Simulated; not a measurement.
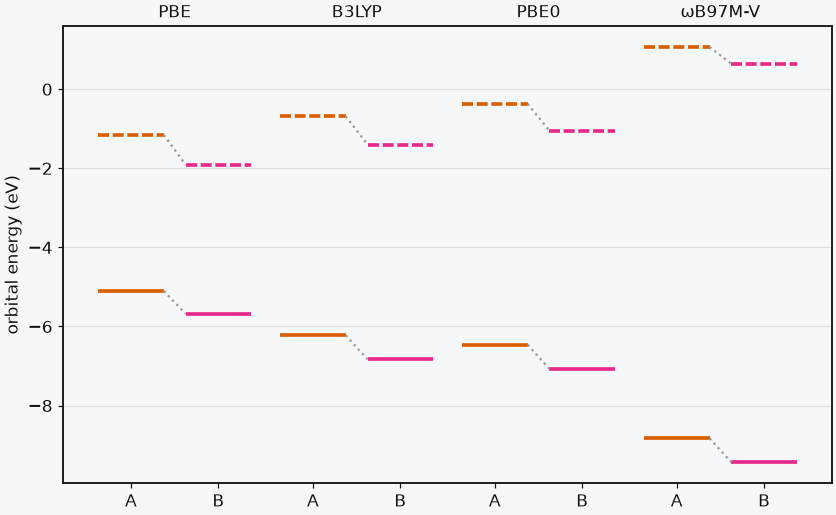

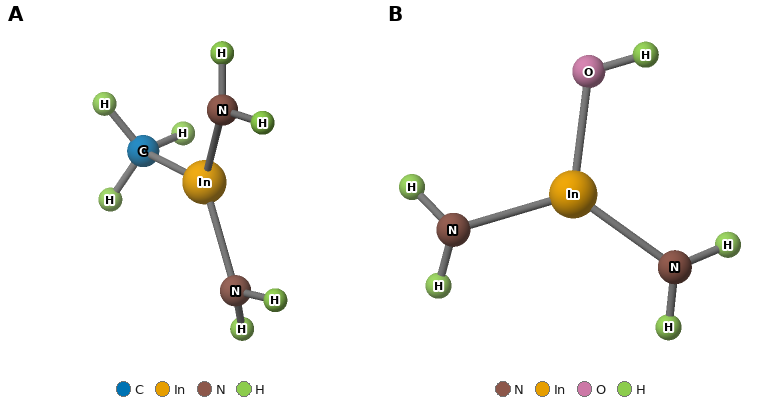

One change: A, CH₇InN₂ (SMILES [CH3][In]([NH2])[NH2]), becomes B, InN₂H₅O (SMILES [NH2][In]([NH2])[OH]). CH₃ on In is replaced by OH. HOMO (solid) and LUMO (dashed) computed in def2-TZVPP at PBE0-D4/def2-TZVP geometries, both minima by their frequencies, gas phase. Empty levels above zero depend strongly on the basis.

Question: What does the change do to HOMO and LUMO?

Answer: PBE: the HOMO falls by 0.57 eV, the LUMO falls by 0.75 eV, and the separation goes from 3.95 to 3.77 eV. B3LYP: the HOMO falls by 0.61 eV, the LUMO falls by 0.71 eV, and the separation goes from 5.54 to 5.43 eV. PBE0: the HOMO falls by 0.61 eV, the LUMO falls by 0.68 eV, and the separation goes from 6.09 to 6.02 eV. ωB97M-V: the HOMO falls by 0.60 eV, the LUMO falls by 0.42 eV, and the separation goes from 9.90 to 10.07 eV.

Question: Do the functionals agree on the effect?

Answer: They agree on the direction for both levels; the HOMO shift lies between −0.61 and −0.57 eV and the LUMO shift between −0.75 and −0.42 eV, while the separations themselves differ by up to 6.3 eV between functionals.

Note: core potentials past krypton; spin-orbit coupling is left out, and with In it can shift these values.
